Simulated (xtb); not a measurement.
Frequency calculation, with input and output: Si$_{2}$PH$_{7}$O (part 1 of 2)

System: Si$_{2}$PH$_{7}$O, SMILES OP[SiH2][SiH3].
Method: GFN2-xTB (xtb 6.7.1).

The geometry was optimised with GFN2-xTB.

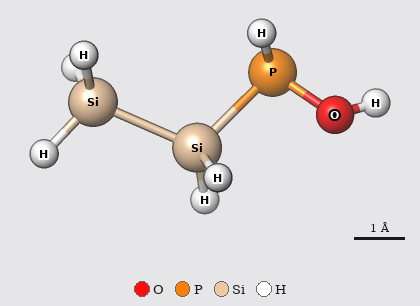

Fig. 1: The structure (ball-and-stick view, seen at a tilt).

### Input (mol.xyz)
```
11
H7OPSi2
O      1.47150600     2.08250900    -1.22088000
P     -0.05770600     1.46070900    -1.12014000
Si     0.59010900    -0.43098900    -0.09131200
Si    -1.19588700    -1.45727400     0.97298300
H      1.55551200     2.72775500    -1.92700900
H     -0.43392000     2.10215600     0.07093000
H      1.71483800    -0.10250200     0.79855200
H      1.18094500    -1.23803500    -1.17342100
H     -2.34837700    -1.66365700     0.09400100
H     -1.68767000    -0.70732600     2.13239200
H     -0.78933100    -2.77333700     1.46390400
```

### File detailed.inp
```
$symmetry
   desy=0.3
$end
```

Machine: 1 thread of Intel Xeon @ 2.70GHz, 189 GiB of memory available, shared host.

Run as:
```bash
xtb --input detailed.inp --hess --gfn 2 -P 1 -- mol.xyz > out.txt
```

### Log
```
* xtb version 6.7.1
   ID    Z sym.   atoms
    1    8 O      1
    2   15 P      2
    3   14 Si     3, 4
    4    1 H      5-11

           -------------------------------------------------
          |                Calculation Setup                |
           -------------------------------------------------

          program call               : xtb --input detailed.inp --hess --gfn 2 -P 1 -- mol.xyz
          coordinate file            : mol.xyz
          omp threads                :                     1

           -------------------------------------------------
          |                 G F N 2 - x T B                 |
           -------------------------------------------------

      * Hamiltonian:
        H0-scaling (s, p, d)           1.850000    2.230000    2.230000
        zeta-weighting                 0.500000
      * Dispersion:
        s8                             2.700000
        a1                             0.520000
        a2                             5.000000
        s9                             5.000000
      * Repulsion:
        kExp                           1.500000    1.000000
        rExp                           1.000000
      * Coulomb:
        alpha                          2.000000
        third order                    shell-resolved
        anisotropic                    true
        a3                             3.000000
        a5                             4.000000
        cn-shift                       1.200000
        cn-exp                         4.000000
        max-rad                        5.000000

          ...................................................
          :                      SETUP                      :
          :.................................................:
          :  # basis functions                  41          :
          :  # atomic orbitals                  38          :
          :  # shells                           18          :
          :  # electrons                        26          :
          :  max. iterations                   250          :
          :  Hamiltonian                  GFN2-xTB          :
          :  restarted?                      false          :
          :  GBSA solvation                  false          :
          :  PC potential                    false          :
          :  electronic temp.          300.0000000     K    :
          :  accuracy                    1.0000000          :
          :  -> integral cutoff          0.2500000E+02      :
          :  -> integral neglect         0.1000000E-07      :
          :  -> SCF convergence          0.1000000E-05 Eh   :
          :  -> wf. convergence          0.1000000E-03 e    :
          :  Broyden damping             0.4000000          :
          :  net charge                          0          :
          :  unpaired electrons                  0          :
          ...................................................

 iter      E             dE          RMSdq      gap      omega  full diag
   1    -13.6134539 -0.136135E+02  0.740E+00    4.14       0.0  T
   2    -13.7086363 -0.951824E-01  0.341E+00    3.70       1.0  T
   3    -13.7108218 -0.218546E-02  0.235E+00    3.96       1.0  T
   4    -13.7123071 -0.148532E-02  0.115E+00    4.00       1.0  T
   5    -13.7123984 -0.912666E-04  0.856E-01    4.00       1.0  T
   6    -13.7127594 -0.361019E-03  0.360E-01    3.93       1.0  T
   7    -13.7127931 -0.337302E-04  0.117E-01    3.91       1.0  T
   8    -13.7128044 -0.112608E-04  0.539E-02    3.91       1.0  T
   9    -13.7128052 -0.824181E-06  0.276E-02    3.91       1.1  T
  10    -13.7128057 -0.457820E-06  0.125E-02    3.91       2.4  T
  11    -13.7128058 -0.812712E-07  0.455E-03    3.91       6.6  T
  12    -13.7128058 -0.200419E-07  0.156E-03    3.91      19.3  T
  13    -13.7128058 -0.863318E-09  0.348E-04    3.91      86.6  T
  14    -13.7128058 -0.295834E-10  0.105E-04    3.91     286.0  T

   *** convergence criteria satisfied after 14 iterations ***

         #    Occupation            Energy/Eh            Energy/eV
      -------------------------------------------------------------
         1        2.0000           -0.7695853             -20.9415
       ...           ...                  ...                  ...
         7        2.0000           -0.4945142             -13.4564
         8        2.0000           -0.4405471             -11.9879
         9        2.0000           -0.4359158             -11.8619
        10        2.0000           -0.4330626             -11.7842
        11        2.0000           -0.4153762             -11.3030
        12        2.0000           -0.3897494             -10.6056
        13        2.0000           -0.3625344              -9.8651 (HOMO)
        14                         -0.2188977              -5.9565 (LUMO)
        15                         -0.2140980              -5.8259
        16                         -0.2056570              -5.5962
        17                         -0.1918242              -5.2198
        18                         -0.1723773              -4.6906
       ...                                ...                  ...
        38                          1.0403399              28.3091
      -------------------------------------------------------------
                  HL-Gap            0.1436367 Eh            3.9086 eV
             Fermi-level           -0.2907161 Eh           -7.9108 eV

 SCC (total)                   0 d,  0 h,  0 min,  0.017 sec
 SCC setup                      ...        0 min,  0.000 sec (  1.216%)
 Dispersion                     ...        0 min,  0.000 sec (  0.391%)
 classical contributions        ...        0 min,  0.000 sec (  0.162%)
 integral evaluation            ...        0 min,  0.002 sec ( 14.614%)
 iterations                     ...        0 min,  0.009 sec ( 55.397%)
 molecular gradient             ...        0 min,  0.005 sec ( 27.060%)
 printout                       ...        0 min,  0.000 sec (  1.026%)

         :::::::::::::::::::::::::::::::::::::::::::::::::::::
         ::                     SUMMARY                     ::
         :::::::::::::::::::::::::::::::::::::::::::::::::::::
         :: total energy             -13.623079659736 Eh    ::
         :: gradient norm              0.000056291984 Eh/a0 ::
         :: HOMO-LUMO gap              3.908553077312 eV    ::
         ::.................................................::
         :: SCC energy               -13.712800762309 Eh    ::
         :: -> isotropic ES            0.045848177337 Eh    ::
         :: -> anisotropic ES         -0.007503028304 Eh    ::
         :: -> anisotropic XC          0.004051219691 Eh    ::
         :: -> dispersion             -0.007540076104 Eh    ::
         :: repulsion energy           0.089721102573 Eh    ::
         :: add. restraining           0.000000000000 Eh    ::
         :: total charge              -0.000000000000 e     ::
         :::::::::::::::::::::::::::::::::::::::::::::::::::::

           -------------------------------------------------
          |                Numerical Hessian                |
           -------------------------------------------------
step length          :   0.00500
SCC accuracy         :   0.30000
Hessian scale factor :   1.00000
frozen atoms in %    :   0.00000    0
RMS gradient         :   0.00006
estimated CPU  time      0.01 min

writing file <hessian>.

 projected vibrational frequencies (cm⁻¹)
eigval :       -0.00    -0.00    -0.00     0.00     0.00     0.00
eigval :       33.62    39.46    88.66   177.30   255.69   336.38
eigval :      410.22   451.61   457.86   503.49   518.98   618.99
eigval :      718.33   767.65   788.34   805.26   812.16   823.98
eigval :      925.23  1022.85  2157.69  2178.89  2201.67  2236.12
eigval :     2250.65  2265.26  3561.17
           -------------------------------------------------
          |                Property Printout                |
           -------------------------------------------------

    * Orbital Energies and Occupations

         #    Occupation            Energy/Eh            Energy/eV
      -------------------------------------------------------------
         1        2.0000           -0.7695853             -20.9415
         2        2.0000           -0.7081871             -19.2708
         3        2.0000           -0.6704100             -18.2428
         4        2.0000           -0.6212088             -16.9040
         5        2.0000           -0.5680526             -15.4575
         6        2.0000           -0.5118897             -13.9292
         7        2.0000           -0.4945147             -13.4564
         8        2.0000           -0.4405471             -11.9879
         9        2.0000           -0.4359160             -11.8619
        10        2.0000           -0.4330627             -11.7842
        11        2.0000           -0.4153763             -11.3030
        12        2.0000           -0.3897493             -10.6056
        13        2.0000           -0.3625344              -9.8651 (HOMO)
        14                         -0.2188977              -5.9565 (LUMO)
        15                         -0.2140979              -5.8259
        16                         -0.2056570              -5.5962
        17                         -0.1918243              -5.2198
        18                         -0.1723773              -4.6906
        19                         -0.1670937              -4.5469
        20                         -0.1598718              -4.3503
        21                         -0.1238509              -3.3702
        22                         -0.0985150              -2.6807
        23                         -0.0765629              -2.0834
        24                         -0.0377279              -1.0266
       ...                                ...                  ...
        38                          1.0403399              28.3091
      -------------------------------------------------------------
                  HL-Gap            0.1436367 Eh            3.9086 eV
             Fermi-level           -0.2907160 Eh           -7.9108 eV

     #   Z          covCN         q      C6AA      α(0)
     1   8 O        1.613    -0.412    21.109     6.201
     2  15 P        2.751    -0.208   170.357    23.480
     3  14 Si       3.700     0.393    99.845    19.137
     4  14 Si       3.695     0.365   100.572    19.208
     5   1 H        0.845     0.313     0.678     1.291
     6   1 H        0.976     0.007     2.936     2.678
     7   1 H        0.916    -0.066     4.502     3.319
     8   1 H        0.915    -0.085     5.058     3.518
     9   1 H        0.918    -0.096     5.430     3.644
    10   1 H        0.918    -0.096     5.431     3.645
    11   1 H        0.919    -0.115     6.101     3.863

 Mol. C6AA /au·bohr⁶  :       2637.478973
 Mol. C8AA /au·bohr⁸  :     111641.788158
 Mol. α(0) /au        :         89.983815

Wiberg/Mayer (AO) data.
largest (>0.10) Wiberg bond orders for each atom
```
